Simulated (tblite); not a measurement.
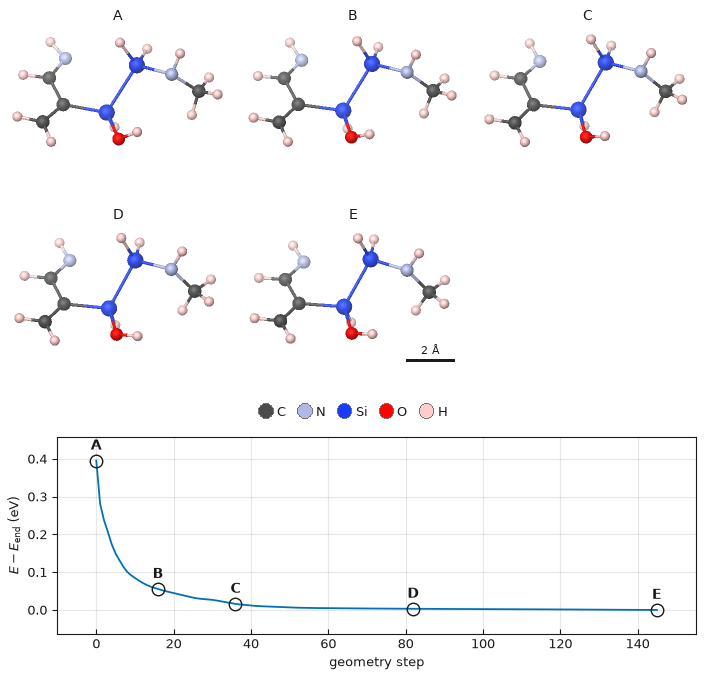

Frames of a relaxation of C$_{4}$H$_{12}$N$_{2}$OSi$_{2}$, marked on the history of the run. A ball-and-stick model, seen at a tilt.

All numbers below come from tblite, GFN2-xTB geometry optimisation, gas phase. 

Question: What happens along the run?

Answer: Over 145 geometry steps the energy falls by 0.395 eV. An H atom moves most after the best rigid fit: 0.56 Å. Largest moves by element: H 0.56 Å, N 0.24 Å, Si 0.23 Å, C 0.22 Å, O 0.21 Å. Among the contacts that change: Si–Si 2.365 → 2.300 Å, O–Si 1.686 → 1.643 Å, C–C 1.486 → 1.447 Å, C–Si 1.851 → 1.890 Å. Bond angles that change, for instance: Si–N–H 107.3° → 117.2°, C–Si–O 110.9° → 101.9°, N–Si–H 105.3° → 113.7°. Among other motions, groups turn about O–Si by about 25°. Cost: 2.4 s on 1 thread of Arm Neoverse N1, on a shared host. From step 0 to 16: an H atom moves most (0.20 Å), energy −0.340 eV. From step 16 to 36: an H atom moves most (0.25 Å), energy −0.039 eV. From step 36 to 82: an H atom moves most (0.18 Å), energy −0.013 eV. From step 82 to 145: H atoms move most (0.21 Å), energy −0.003 eV.
